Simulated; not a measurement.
# Electron–phonon scattering in MgTl in the Bh ordering, part 3 of 4

Each step names its level of theory.

So far, resistivity at 300 K (μΩ cm): step 5 (resistivity: q 2×2×1, k 6×6×3, scattering 8×8×8) 9.31; step 6 (k-mesh 9×9×4, scattering mesh 12×12×8, q mesh 3×3×2) 10.5. Also log mean phonon energy ħω_log (meV): step 5 7.55; step 6 6.97.

The structure was built from a prototype and need not be the compound's stable phase.

## (7) Resistivity: other temperatures

Level of this step: DFT PBE, scalar-relativistic, plane waves, PAW.

The coarse run is repeated with another list of temperatures.

Contents of input.yaml:

```yaml
crystal:
  lattice:
    - [3.4657024767, 3.0098e-06, 0.0]
    - [-1.7328538449, 3.0013848818, 0.0]
    - [0.0, 0.0, 4.9919873894]
  atoms:
    - { symbol: Mg, position: [0.3333333333, 0.6666666667, 0.25] }
    - { symbol: Tl, position: [0.6666666667, 0.3333333333, 0.75] }
kpoints:
  mp_grid: { grid: [6, 6, 3] }
hamiltonian:
  xc: pbe
scf:
  occupations: { method: methfessel_paxton, width: 0.2 }
output:
  eigenvalues: true
phonons:
  method: dfpt
  qmesh: [2, 2, 1]
  temperatures: { t_max: 1000, t_step: 50 }
  qpath:
    path:
      - [[0.0, 0.0, 0.0], [0.5, 0.0, 0.0], [0.33333333, 0.33333333, 0.0], [0.0, 0.0, 0.0], [0.0, 0.0, 0.5], [0.5, 0.0, 0.5], [0.33333333, 0.33333333, 0.5], [0.0, 0.0, 0.5]]
      - [[0.5, 0.0, 0.5], [0.5, 0.0, 0.0]]
      - [[0.33333333, 0.33333333, 0.5], [0.33333333, 0.33333333, 0.0]]
    npoints: 10
  electrical_resistivity:
    mesh: [8, 8, 8]
    temperatures: [273.15, 293.15, 298.15, 300.0, 350.0]
  electron_occupations: "off"
```

Launch:

```console
dft run input.yaml --threads 4 --pin off --max-ram 8192MiB --backend cpu --events-out ev --progress --plain --runs-dir out
```

Numbers of over 12 decimals in the logs are rounded to 6 here.

The program printed:

```text
[...]
Crystal: 2 atoms, lattice volume = 51.926 Å³
Basis set: ecut = 420 eV, 1031 PW (Γ), exchange–correlation on 48×48×72 points (8 copies of the dense FFT grid, shifted against one another)
Bands: 16, of which v1, the nominal top of the filled ones, is band 12 counted from 1 (11 counted from 0)
Symmetry: 12 space group operations
k-points: 14 of 108 (time reversal used)
[...]
SCF iter   1: F=—  HF=-13368.044018 eV  |F-HF|=—  |Δ(HF+E_count)|=         —  Δρ=2.35e-3  dr2=7.86e-3  ethr=1.77e-3  ⟨swp⟩=5.2  Hψ=1095  notcnv=0
[...]
SCF iter   8: F=-13368.040713 eV  HF=-13368.040713 eV  |F-HF|=3.64e-12  |Δ(HF+E_count)|=  1.27e-11  S|Δr|=    0.00e0  Δρ=2.38e-8  dr2=5.15e-13  ethr=1.00e-12  ⟨swp⟩=6.5  Hψ=976  notcnv=0
SCF 1 converged in 8 iterations: F = -13368.040713 eV  dr2 = 5.15e-13
[...]
SCF iter   1: F=—  HF=-13368.044018 eV  |F-HF|=—  |Δ(HF+E_count)|=         —  Δρ=2.35e-3  dr2=7.86e-3  ethr=1.77e-3  ⟨swp⟩=5.2  Hψ=1095  notcnv=0
[...]
SCF iter   8: F=-13368.040713 eV  HF=-13368.040713 eV  |F-HF|=3.64e-12  |Δ(HF+E_count)|=  1.27e-11  S|Δr|=    0.00e0  Δρ=2.34e-8  dr2=5.06e-13  ethr=1.00e-12  ⟨swp⟩=2.4  Hψ=459  notcnv=0
SCF 2 converged in 8 iterations: F = -13368.040713 eV  dr2 = 5.06e-13
[...]
SCF converged after 8 iterations
[...]
Free energy (F): -13368.040713 eV
[...]
Internal energy: -13368.043444 eV  (E = F + TS)
E sigma→0 (E₀):  -13368.041396 eV
Entropy (-TS):   0.002731 eV (1.366 meV/atom)
Fermi energy:    8.237735 eV
[...]
--- Band table (eV; the first three rows and the last of 14) ---
  k-point 0: bands = [... 8 lower, -3.0496, -0.9321, 6.4398, 7.0035, 15.8912, 15.8912, 17.9012, 18.3118]
  k-point 1: bands = [... 8 lower, -3.0527, -0.4919, 3.4074, 11.5490, 16.5733, 16.5733, 17.0837, 18.3633]
  k-point 2: bands = [... 8 lower, -3.0663, -0.4457, 6.9903, 7.3961, 12.2135, 14.4483, 16.2325, 18.3685]
  k-point 13: bands = [... 8 lower, -3.0748, 3.7473, 7.2067, 7.6076, 8.0589, 10.0146, 10.2021, 16.4436]
[...]
ASR residual: 3.757e-5 → 0.000e0 eV/Å²; symmetrization residual: 1.665e-7 eV/Å²
  ASR residual per site (eV/Å²): 1.70e-5 3.76e-5
  Γ frequencies (cm⁻¹): 0.00 0.00 0.00 79.31 79.31 191.86
--- Phonons (arbitrary-q DFPT): 2 irreducible q on the 2×2×1 mesh ---
[...]
interpolated dispersion: 93 rows × 6 modes
[...]
--- Electrical resistivity: potentials and phonons of a 2×2×1 supercell ---
[...]
at the Fermi level of each mesh (of a tensor a third of its trace):
[...]
8×8×8                     0.4184              8.0483    0.6201    0.5094           7.545
          4×4×4                     0.4188              6.1859    0.6217    0.5605           7.644
  resistivity on the deck's mesh, µΩ·cm:
[...]
273.15      8.4499e0              no      8.6924e0      8.6924e0      7.9649e0        8.5199e0          1.0053e1
    293.15      9.0906e0              no      9.3488e0      9.3488e0      8.5743e0        9.1662e0          1.0815e1
    298.15      9.2506e0              no      9.5126e0      9.5126e0      8.7266e0        9.3277e0          1.1006e1
    300.00      9.3098e0              no      9.5732e0      9.5732e0      8.7829e0        9.3875e0          1.1077e1
    350.00      1.0910e1              no      1.1211e1      1.1211e1      1.0307e1        1.1003e1          1.2980e1
[...]
vibrations of 4 cells: unjudged by the run; compare a larger repeat
[...]
```

The job ended after 15 s (4 threads of Intel Xeon Platinum 8375C at 2.90GHz (Ice Lake), shared host; peak memory 0.78 GiB; 52 s of CPU time).

This step gave:

```yaml
zero_point_energy: 0.03580 eV/cell
highest_frequency_solved_or_plainly_interpolated: 191.9 cm⁻¹
debye_temperature_second_moment: 201 K
resistivity_at_300_k: 9.31 μΩ cm, mean of the axes
coupling_constant_lambda: 0.6201
density_of_states_at_the_fermi_level: 0.4184 states/eV a spin and cell
log_mean_phonon_energy_omega_log: 7.545 meV
transport_coupling_constant_lambda_tr: 0.5277, 0.5277, 0.4728 (xx, yy, zz)
drude_plasma_energy: 8.074, 8.074, 7.997 eV (xx, yy, zz)
resistivity_times_mean_free_path: 9.68, 9.68, 10.21 × 10⁻¹⁶ Ω m² (xx, yy, zz)
second_moment_phonon_energy_omega: 10.83 meV, from the broadened α²F curve
coupling_lambda_by_branch: 0.193, 0.147, 0.103, 0.0404, 0.0959, 0.0413 (branches by rank of frequency)
```

The Eliashberg function α²F has structure finer than the step of the table below, so its rows give means over 2 meV, whole bins alone (the curve runs from 0.093 to 23.7 meV). Peaks (meV: height): α²F 7.2: 0.473, 9.0: 0.325, 18.5: 0.606, 20.7: 0.274; α²F tr 7.2: 0.391, 9.0: 0.279, 18.5: 0.393, 20.7: 0.241.

The Eliashberg function α²F by phonon energy; means over each step:

| phonon energy (meV) | α²F | α²F tr |
| --- | --- | --- |
| 2 | 0.0190 | 0.0111 |
| 4 | 0.118 | 0.101 |
| 6 | 0.245 | 0.225 |
| 8 | 0.193 | 0.162 |
| 10 | 0.0849 | 0.0789 |
| 12 | 0.0380 | 0.0307 |
| 14 | 0.0935 | 0.0739 |
| 16 | 0.123 | 0.0837 |
| 18 | 0.243 | 0.157 |
| 20 | 0.128 | 0.101 |
| 22 | 0.133 | 0.104 |

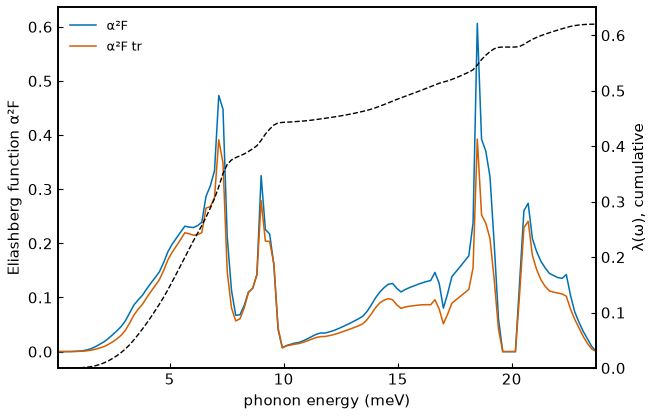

Eliashberg function α²F, plotted against phonon energy. The dashed line is the running λ.

By its own test the run is not converged in the mesh. λ = 0.620 and 9.31 μΩ cm at 300 K, against 0.620 and 9.31 in the run with q 2×2×1, k 6×6×3, scattering 8×8×8 (+0.0 % and +0.0 %).

## (8) Resistivity: spin–orbit coupling, volume × 1.06

Spin–orbit coupling splits bands near the Fermi level of heavy elements; the run uses the base functional.

This step: DFT PBE, spin-orbit coupling, plane waves, PAW.

input.yaml, as its differences from that of step 7:

```diff
@@ -2,5 +2,5 @@
   lattice:
-    - [3.4657024767, 3.0098e-06, 0.0]
-    - [-1.7328538449, 3.0013848818, 0.0]
-    - [0.0, 0.0, 4.9919873894]
+    - [3.5336746839, 3.0689e-06, 0.0]
+    - [-1.7668399997, 3.0602505105, 0.0]
+    - [0.0, 0.0, 5.0898943516]
   atoms:
@@ -12,2 +12,3 @@
   xc: pbe
+  pseudopotentials: { kind: paw_fr }
 scf:
@@ -16,2 +17,5 @@
   eigenvalues: true
+magnetization:
+  noncollinear: true
+  spin_orbit: true
 phonons:
@@ -28,3 +32,3 @@
     mesh: [8, 8, 8]
-    temperatures: [273.15, 293.15, 298.15, 300.0, 350.0]
+    temperatures: [20.0, 50.0, 77.0, 100.0, 150.0, 200.0, 300.0, 400.0, 600.0, 800.0]
   electron_occupations: "off"
```

The program printed:

```text
[...]
non-collinear run that drives no moment, with spin-orbit: no starting moment large enough to seed its density (crystal.atoms[].spin), no starting occupations that ask for one, no magnetisation constraint and no magnetic field, so the semilocal B_xc is pinned to zero
Crystal: 2 atoms, lattice volume = 55.042 Å³
Basis set: ecut = 420 eV, 1079 PW (Γ), exchange–correlation on 48×48×72 points (8 copies of the dense FFT grid, shifted against one another)
Bands: 32, of which v1, the nominal top of the filled ones, is band 23 counted from 1 (22 counted from 0)
Symmetry: 12 space group operations + 12 with time reversal
k-points: 14 of 108 (time reversal used)
Projection manifold: j_resolved (fully-relativistic pseudo-atomic orbitals)
[...]
SCF iter   1: F=—  HF=-13403.957714 eV  |F-HF|=—  |Δ(HF+E_count)|=         —  Δρ=1.89e-2  dr2=2.41e-1  dr2_m=0.00e0 (ungated)  ethr=3.10e-3  |M|=0.00e0 ∫|m|=0.00e0 μB  |m|>n=0.0e0 m-floor=0.0e0 τ_xc=0.0e0  β_m=0.30  ⟨swp⟩=10.0  Hψ=2601  notcnv=0  defer=5
[...]
SCF iter   9: F=-13403.902020 eV  HF=-13403.902020 eV  |F-HF|=1.82e-12  |Δ(HF+E_count)|=  6.18e-11  S|Δr|=    0.00e0  Δρ=3.16e-8  dr2=3.98e-13  dr2_m=0.00e0 (ungated)  ethr=1.00e-12  |M|=0.00e0 ∫|m|=0.00e0 μB  |m|>n=0.0e0 m-floor=0.0e0 τ_xc=0.0e0  ⟨swp⟩=10.2  Hψ=2256  notcnv=0
SCF 1 converged in 9 iterations: F = -13403.902020 eV  dr2 = 3.98e-13
[...]
WARN: eigensolver did not converge (k=1): 1 band(s) unlocked after 2 eigensolves, warm-restarted (20 sweeps on the last) at ethr=1.61e-12 eV (storage-precision floor; scheduled 1.00e-12 eV) (lowest unlocked band 31, counted from 0; max residual 2.61e-6 eV among the unlocked bands, 2.65e-6 eV over every band; other slots of this pass that fall short are told together in one closing line; warning suppressed until the next SCF loop or pass starts)
[...]
Projection manifold: j_resolved (fully-relativistic pseudo-atomic orbitals)
SCF iter   1: F=—  HF=-13403.957714 eV  |F-HF|=—  |Δ(HF+E_count)|=         —  Δρ=1.89e-2  dr2=2.41e-1  dr2_m=0.00e0 (ungated)  ethr=3.10e-3  |M|=0.00e0 ∫|m|=0.00e0 μB  |m|>n=0.0e0 m-floor=0.0e0 τ_xc=0.0e0  β_m=0.30  ⟨swp⟩=10.0  Hψ=2601  notcnv=0  defer=5
[...]
SCF iter   9: F=-13403.902020 eV  HF=-13403.902020 eV  |F-HF|=3.64e-12  |Δ(HF+E_count)|=  6.18e-11  S|Δr|=    0.00e0  Δρ=3.16e-8  dr2=3.97e-13  dr2_m=0.00e0 (ungated)  ethr=1.00e-12  |M|=0.00e0 ∫|m|=0.00e0 μB  |m|>n=0.0e0 m-floor=0.0e0 τ_xc=0.0e0  ⟨swp⟩=3.0  Hψ=901  notcnv=0
SCF 2 converged in 9 iterations: F = -13403.902020 eV  dr2 = 3.97e-13
[...]
SCF converged after 9 iterations
[...]
Magnetization: |M| = 0.0000 μB,  M = (+0.0000, +0.0000, +0.0000) μB
Absolute magnetization: 0.0000 μB (∫|m|)
  site 0: m = (+0.0000, +0.0000, +0.0000) μB, |m| = 0.0000 μB  (R = 1.35 Å)
  site 1: m = (+0.0000, +0.0000, +0.0000) μB, |m| = 0.0000 μB  (R = 1.35 Å)
Free energy (F): -13403.902020 eV
[...]
Internal energy: -13403.900385 eV  (E = F + TS)
E sigma→0 (E₀):  -13403.901612 eV
Entropy (-TS):   -0.001635 eV (-0.818 meV/atom)
Fermi energy:    7.531306 eV
[...]
--- Band table (eV; the first three rows and the last of 14) ---
  k-point 0: bands = [... 19 lower, -1.2141, 5.8477, 5.8477, 6.2595, 6.2595, 14.1111, 14.1111, 15.3616, ... 5 higher]
  k-point 1: bands = [... 19 lower, -0.7951, 2.9039, 2.9039, 10.6267, 10.6267, 14.5188, 14.5188, 16.0916, ... 5 higher]
  k-point 2: bands = [... 19 lower, -0.7531, 6.3586, 6.3586, 6.6347, 6.6347, 11.2509, 11.2509, 13.4709, ... 5 higher]
  k-point 13: bands = [... 19 lower, 3.1233, 6.2098, 6.5724, 6.8353, 7.2677, 7.4769, 7.5308, 9.2213, ... 5 higher]
[...]
ASR residual: 1.677e-5 → 0.000e0 eV/Å²; symmetrization residual: 9.106e-8 eV/Å²
  ASR residual per site (eV/Å²): 7.49e-6 1.68e-5
  Γ frequencies (cm⁻¹): 0.00 0.00 0.00 66.80 66.80 162.13
--- Phonons (arbitrary-q DFPT): 2 irreducible q on the 2×2×1 mesh ---
[...]
interpolated dispersion: 93 rows × 6 modes
[...]
--- Electrical resistivity: potentials and phonons of a 2×2×1 supercell ---
[...]
at the Fermi level of each mesh (of a tensor a third of its trace):
[...]
8×8×8                     0.4376              7.3698    0.7804    0.6692           6.690
          4×4×4                     2.8839              5.4643    4.6270    7.1074          11.482
  resistivity on the deck's mesh, µΩ·cm:
[...]
20.00     3.2850e-1              no     3.6164e-1     3.6164e-1     2.6222e-1       3.8248e-1         3.5840e-1
     50.00      1.8174e0              no      1.9592e0      1.9592e0      1.5339e0        1.8806e0          2.0284e0
     77.00      3.2813e0              no      3.5132e0      3.5132e0      2.8174e0        3.3384e0          3.7095e0
    100.00      4.5104e0              no      4.8144e0      4.8144e0      3.9022e0        4.5653e0          5.1251e0
    150.00      7.1116e0              no      7.5677e0      7.5677e0      6.1992e0        7.1735e0          8.1159e0
    200.00      9.6587e0              no      1.0263e1      1.0263e1      8.4490e0        9.7354e0          1.1039e1
    300.00      1.4695e1              no      1.5589e1      1.5589e1      1.2908e1        1.4810e1          1.6812e1
    400.00      1.9718e1              no      2.0893e1      2.0893e1      1.7367e1        1.9879e1          2.2560e1
    600.00      2.9833e1              no      3.1570e1      3.1570e1      2.6358e1        3.0108e1          3.4115e1
    800.00      4.0075e1              no      4.2388e1      4.2388e1      3.5449e1        4.0474e1          4.5790e1
[...]
vibrations of 4 cells: unjudged by the run; compare a larger repeat
[...]
```

It took 67 s on 4 threads; peak memory 0.98 GiB; 4 min of CPU time.

Numbers from this step:

* volume per atom: 27.52 Å³
* zero point energy: 0.03135 eV/cell
* highest frequency, solved or plainly interpolated: 162.1 cm⁻¹
* Debye temperature (second moment): 175 K
* resistivity at 300 K: 14.7 μΩ cm, mean of the axes
* coupling constant λ: 0.7804
* density of states at the Fermi level: 0.4376 states/eV a spin and cell
* log mean phonon energy ħω_log: 6.69 meV
* transport coupling constant λ_tr: 0.6961, 0.6961, 0.6154 (xx, yy, zz)
* Drude plasma energy: 7.277, 7.277, 7.551 eV (xx, yy, zz)
* resistivity times mean free path: 11, 11, 10.6 × 10⁻¹⁶ Ω m² (xx, yy, zz)
* second-moment phonon energy ħω₂: 9.632 meV, from the broadened α²F curve
* coupling λ by branch: 0.245, 0.178, 0.13, 0.0512, 0.105, 0.0707 (branches by rank of frequency)

Phonon-limited, linearised Boltzmann equation on a 8x8x8 mesh. Resistivity against temperature; values in μΩ cm:

| temperature (K) | along x | along z |
| --- | --- | --- |
| 20 | 0.362 | 0.262 |
| 50 | 1.96 | 1.53 |
| 77 | 3.51 | 2.82 |
| 100 | 4.81 | 3.90 |
| 150 | 7.57 | 6.20 |
| 200 | 10.3 | 8.45 |
| 300 | 15.6 | 12.9 |
| 400 | 20.9 | 17.4 |
| 600 | 31.6 | 26.4 |
| 800 | 42.4 | 35.5 |

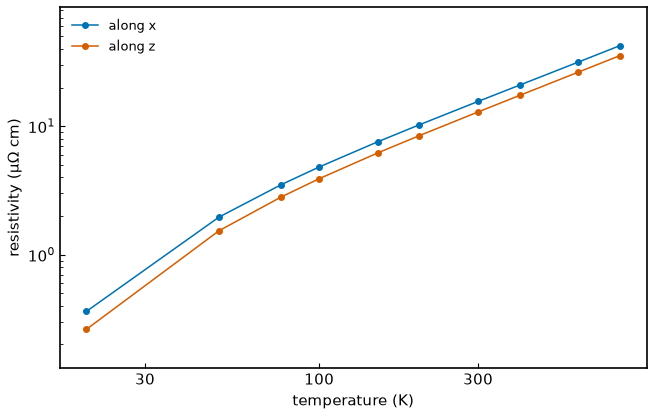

Resistivity against temperature.

Some states were left unconverged by the eigensolver. By its own test the run is not converged in the mesh. λ = 0.780 and 14.7 μΩ cm at 300 K, against 0.620 and 9.31 in the run with q 2×2×1, k 6×6×3, scattering 8×8×8 (+25.9 % and +57.9 %). The run's own test puts 270 % between its two finest meshes on the component of the resistivity at 300 K that moves most, more than that change; on the next coarser mesh the mean ρ changes by +48.8 % between the two runs, against +57.9 % on the finest. By the run's own test λ moves by 493 % between its two finest scattering meshes.

## (9) Resistivity: q 3×3×2, k 9×9×6, scattering 18×18×8

The next rung changes the k mesh of the density and its response; the scattering mesh, which samples the Fermi surface.

This step: DFT PBE, scalar-relativistic, plane waves, PAW.

Contents of input.yaml:

```yaml
crystal:
  lattice:
    - [3.4657024767, 3.0098e-06, 0.0]
    - [-1.7328538449, 3.0013848818, 0.0]
    - [0.0, 0.0, 4.9919873894]
  atoms:
    - { symbol: Mg, position: [0.3333333333, 0.6666666667, 0.25] }
    - { symbol: Tl, position: [0.6666666667, 0.3333333333, 0.75] }
kpoints:
  mp_grid: { grid: [9, 9, 6] }
hamiltonian:
  xc: pbe
scf:
  occupations: { method: methfessel_paxton, width: 0.2 }
output:
  eigenvalues: true
phonons:
  method: dfpt
  qmesh: [3, 3, 2]
  temperatures: { t_max: 1000, t_step: 50 }
  qpath:
    path:
      - [[0.0, 0.0, 0.0], [0.5, 0.0, 0.0], [0.33333333, 0.33333333, 0.0], [0.0, 0.0, 0.0], [0.0, 0.0, 0.5], [0.5, 0.0, 0.5], [0.33333333, 0.33333333, 0.5], [0.0, 0.0, 0.5]]
      - [[0.5, 0.0, 0.5], [0.5, 0.0, 0.0]]
      - [[0.33333333, 0.33333333, 0.5], [0.33333333, 0.33333333, 0.0]]
    npoints: 10
  electrical_resistivity:
    mesh: [18, 18, 8]
    temperatures: [20.0, 50.0, 77.0, 100.0, 150.0, 200.0, 300.0, 400.0, 600.0, 800.0]
```

The program printed:

```text
[...]
Crystal: 2 atoms, lattice volume = 51.926 Å³
Basis set: ecut = 420 eV, 1031 PW (Γ), exchange–correlation on 48×48×72 points (8 copies of the dense FFT grid, shifted against one another)
Bands: 16, of which v1, the nominal top of the filled ones, is band 12 counted from 1 (11 counted from 0)
Symmetry: 12 space group operations
k-points: 48 of 486 (time reversal used)
[...]
400.00      1.3855e1              no      1.4273e1      1.4273e1      1.3021e1        1.3929e1          1.6135e1
    600.00      2.0877e1              no      2.1515e1      2.1515e1      1.9602e1        2.1002e1          2.4324e1
    800.00      2.7945e1              no      2.8813e1      2.8813e1      2.6208e1        2.8131e1          3.2558e1
[...]
vibrations of 18 cells: unjudged by the run; compare a larger repeat
[...]
[key lines of the parts left out:]
SCF converged after 9 iterations
Free energy (F): -13367.996416 eV
Fermi energy:    8.377909 eV
```

Wall time 3.8 min (4 threads); peak memory 3.8 GiB.

This step gave:

* volume per atom: 25.96 Å³
* zero point energy: 0.03425 eV/cell
* highest frequency, solved or plainly interpolated: 185.8 cm⁻¹
* Debye temperature (second moment): 194 K
* resistivity at 300 K: 10.34 μΩ cm, mean of the axes
* coupling constant λ: 0.6363
* density of states at the Fermi level: 0.3955 states/eV a spin and cell
* log mean phonon energy ħω_log: 6.955 meV
* transport coupling constant λ_tr: 0.5419, 0.5419, 0.5195 (xx, yy, zz)
* Drude plasma energy: 7.729, 7.729, 7.91 eV (xx, yy, zz)
* resistivity times mean free path: 10.52, 10.52, 10.36 × 10⁻¹⁶ Ω m² (xx, yy, zz)
* second-moment phonon energy ħω₂: 10.49 meV, from the broadened α²F curve
* coupling λ by branch: 0.197, 0.161, 0.0951, 0.0428, 0.0934, 0.0474 (branches by rank of frequency)

Solved on the 3×3×2 mesh alone; all other wavevectors are interpolated. The phonon branches at the labelled points (cm⁻¹):

| point | branch 1 | branch 2 | branch 3 | branch 4 | branch 5 | branch 6 |
| --- | --- | --- | --- | --- | --- | --- |
| Γ | 0 | 0 | 0 | 78 | 78 | 186 |
| M | 38 | 49 | 77 | 113 | 150 | 155 |
| K | 55 | 62 | 65 | 131 | 137 | 149 |
| Γ | 0 | 0 | 0 | 78 | 78 | 186 |
| A | 30 | 30 | 64 | 73 | 73 | 160 |
| L | 44 | 48 | 69 | 106 | 164 | 171 |
| H | 36 | 56 | 71 | 133 | 155 | 171 |
| A | 30 | 30 | 64 | 73 | 73 | 160 |
| jump to L | 44 | 48 | 69 | 106 | 164 | 171 |
| M | 38 | 49 | 77 | 113 | 150 | 155 |
| jump to H | 36 | 56 | 71 | 133 | 155 | 171 |
| K | 55 | 62 | 65 | 131 | 137 | 149 |

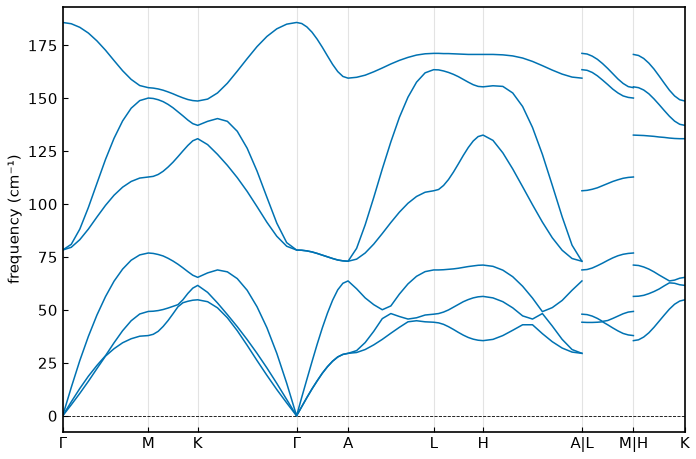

Phonon branches along the path.

Some states were left unconverged by the eigensolver. By its own test the run is not converged in the mesh. λ = 0.636 and 10.3 μΩ cm at 300 K, against 0.654 and 10.5 in the run with q 3×3×2, k 9×9×4, scattering 12×12×8 (-2.7 % and -1.1 %). The run's own test puts 203 % between its two finest meshes on the component of the resistivity at 300 K that moves most, more than that change.

(Part 3 of 4 ends here.)

[Logs are printed without paths, hosts, clocks, repeated set-up lines and the standing remarks that a program may print on its own settings, such as how far it seeks lower states.]

[Hosts, paths, dates, database ids (printed as entryN), source tags and the programs' standing remarks are cut or masked in the printed files.]
